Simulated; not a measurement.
## Electronic structure of C$_{3}$H$_{7}$AlO (SMILES CO[CH]1[CH2][AlH]1) in real space

Input

```
crystal:
  periodic: [false, false, false]
  atoms:
    - { symbol: C, position_ang: [-1.4932, -1.1069, 0.3349] }
    - { symbol: O, position_ang: [-0.6938, -0.468, -0.6269] }
    - { symbol: C, position_ang: [0.5196, -0.2147, -0.0268] }
    - { symbol: C, position_ang: [0.42085, 0.60978, 1.32835] }
    - { symbol: Al, position_ang: [0.93604, -1.29689, 1.5909] }
    - { symbol: H, position_ang: [-2.5341, -1.2094, -0.1465] }
    - { symbol: H, position_ang: [-1.1253, -2.0523, 0.6463] }
    - { symbol: H, position_ang: [-1.6522, -0.3838, 1.1997] }
    - { symbol: H, position_ang: [1.36933, 0.20382, -0.66498] }
    - { symbol: H, position_ang: [1.17317, 1.32232, 1.46335] }
    - { symbol: H, position_ang: [-0.66691, 0.78439, 1.54661] }
    - { symbol: H, position_ang: [0.73468, -2.70141, 2.36052] }
basis:
  gaussian: { orbitals: "6-31G" }
hamiltonian:
  xc: cam_b3lyp
  dispersion: d4
relax:
  f_tol: 0.015
  max_steps: 40
output:
  orbitals: {}
```

Launched as:

```sh
dft run input.yaml --threads 1 --pin off --max-ram 2048MiB --backend cpu --events-out ev --progress --plain --runs-dir out
```

The fields are those of the run's last geometry, not of the input's.

Computed with RKS CAM-B3LYP-D4/6-31G.

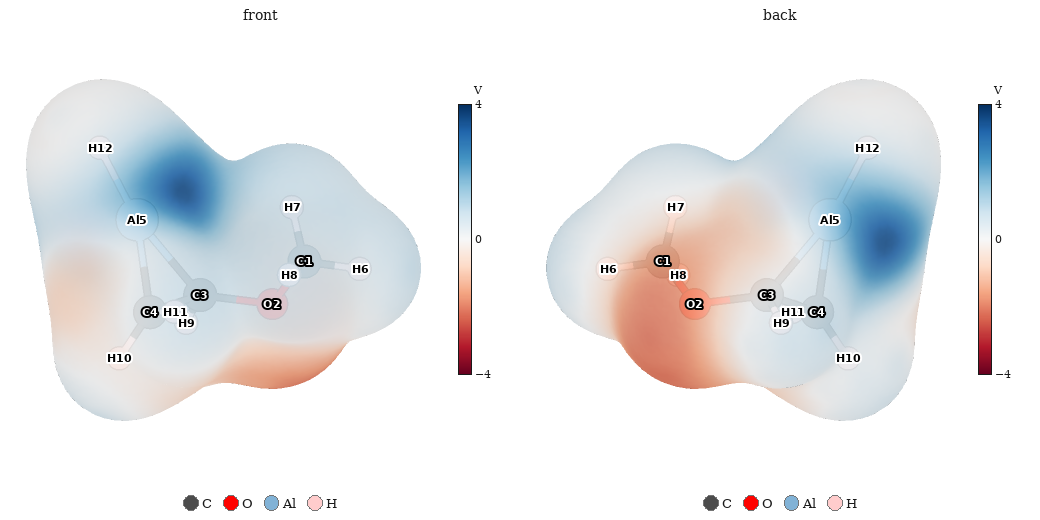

Figure 1. The molecular electrostatic potential painted on the density surface at 0.002 e/bohr³, seen from the front and from behind; red is negative and blue positive.

Question: Which sites attract a positive test charge, and which a negative one?

Answer: A positive charge is drawn to the negative regions and a negative charge to the positive ones. The most negative region (about −2.1 V) lies over O2, the most positive (about +3.4 V) over Al5. O2 is a likely acceptor of a hydrogen bond.

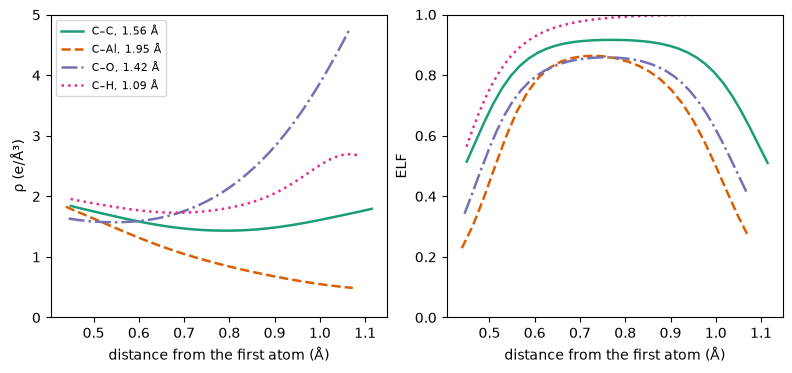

Figure 2. Total electron density and electron localisation function along straight lines between neighbouring atoms. The curves leave out the atomic cores.

Question: What can be read from the curves?

Answer: C–C (1.56 Å): ρ is about 1.4 e/Å³ halfway; the ELF peaks at about 0.90 between the atoms: localised, covalent bonding.
C–Al (1.95 Å): ρ at the midpoint is about 0.58 e/Å³; the ELF peaks at about 0.85 in the valence shell of C, 0.7 Å from its nucleus, and is about 0.60 at the midpoint.
C–O (1.42 Å): ρ is about 1.8 e/Å³ halfway, with its minimum of 1.6 e/Å³ about 0.6 Å from C; the ELF peaks at about 0.85 between the atoms (a shared but strongly polarised pair).
C–H (1.09 Å): the density is about 1.8 e/Å³ at the midpoint; the ELF climbs to about 1 towards the hydrogen, as it does in any bond to H: an ordinary covalent bond to hydrogen.

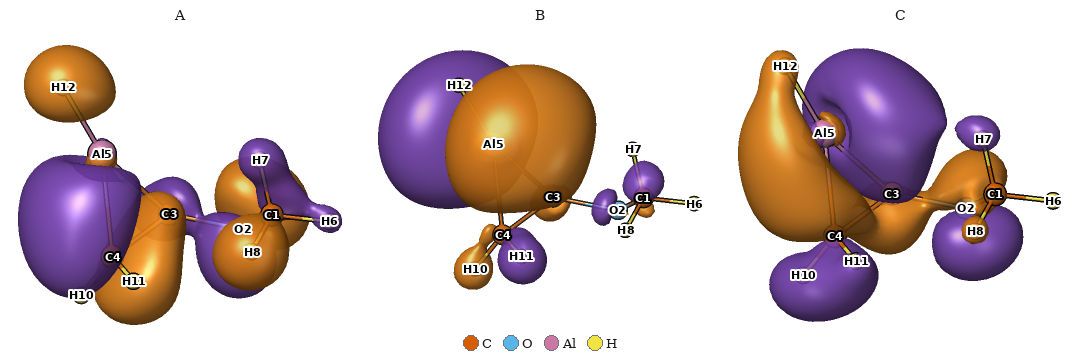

Figure 3. Three frontier orbitals at ±0.08 Å⁻³ᐟ² (orange and purple are the two phases), in no order.

Question: Order the three orbitals by energy and name them.

Answer: A is the HOMO−1 (−7.96 eV). Its weight (Hirshfeld) is mainly on O2 (about 35 %), C4 (about 30 %), Al5 (about 10 %) and C3 (about 10 %). C is the HOMO (−6.86 eV). By Hirshfeld shares it lies mainly on Al5 (about 25 %), C3 (about 25 %), O2 (about 20 %) and C4 (about 15 %). B is the LUMO (−0.58 eV). By Hirshfeld shares it lies mainly on Al5 (about 75 %).

Question: What is the HOMO–LUMO gap?

Answer: 6.28 eV between the orbital energies.

Run time: the CAM-B3LYP-D4/6-31G relaxation behind this (12 atoms in its input) took 62 s of wall time on one thread of Arm Neoverse V1, with a peak memory of 0.17 GiB. The host was shared, and the program was a development build.
